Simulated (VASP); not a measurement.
# Bands of bilayer of blue phosphorene along high-symmetry lines

Bilayer of blue phosphorene, with a = 3.260 Å in the plane. These bands were computed with r²SCAN in VASP (a plane-wave cutoff of 350 eV and 12 × 12 × 1 k-points). Dots are the computed points. Zero is the top of the valence band.

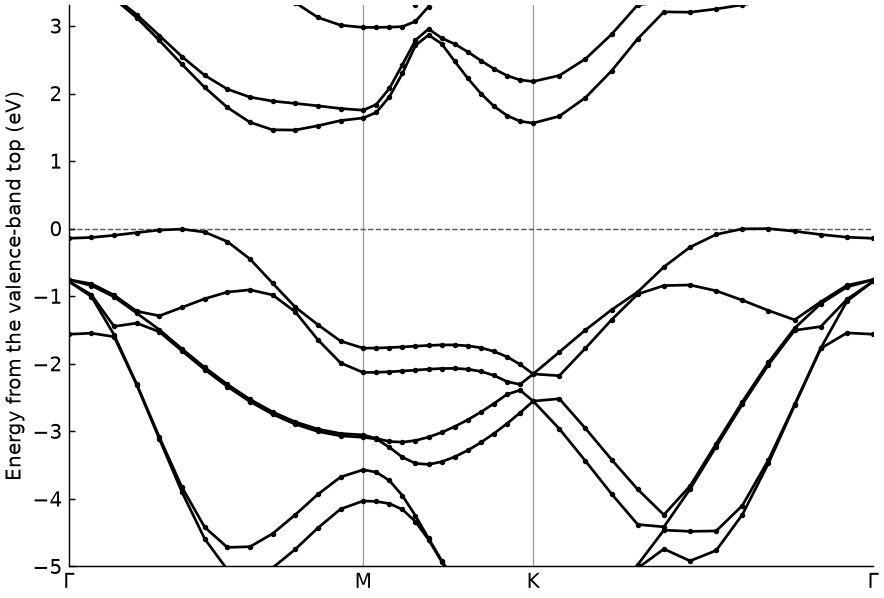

On the lines shown, the highest filled state is between Γ and K (about 31 % of the way from Γ), the lowest empty one between M and Γ (about 23 % of the way from M). That makes an indirect gap of 1.46 eV. Vertical transitions start at 1.99 eV, between M and Γ (about 46 % of the way from M). Another maximum, between Γ and M (about 38 % of the way from Γ), lies only 7 meV lower.

| point | highest filled (eV) | lowest empty (eV) | difference (eV) |
| --- | --- | --- | --- |
| Γ | −0.14 | 3.65 | 3.79 |
| M | −1.77 | 1.64 | 3.41 |
| K | −2.15 | 1.56 | 3.71 |

Some of these levels lie outside the frame of the plot.

Measured cost: 37 s on 4 MPI ranks of Intel Xeon 6975P-C (Granite Rapids), shared host (VASP, SCF and bands, r2SCAN+rVV10, P, 4 atoms, k-mesh 12×12×1, cutoff 350 eV).
